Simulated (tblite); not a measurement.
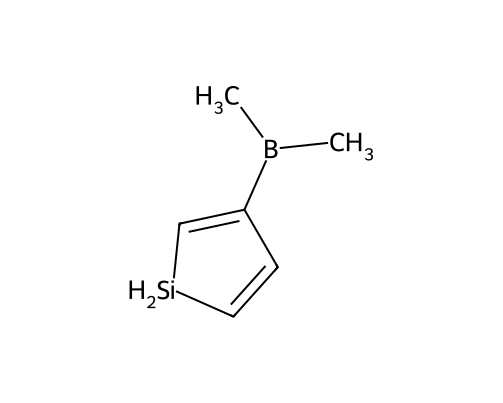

Simulated data, not a measurement (program: tblite).

Skeletal drawing of a molecule.

> Write the SMILES.

CB(C)C1=C[SiH2]C=C1

> Give the formula, hydrogens included.

C6H11BSi.

Cost: the GFN2-xTB harmonic vibrations run behind this (19 atoms in its input) took 1.3 s on one thread of Arm Neoverse N1, with a peak memory of 0.18 GiB. The host was shared, so the time is rough.
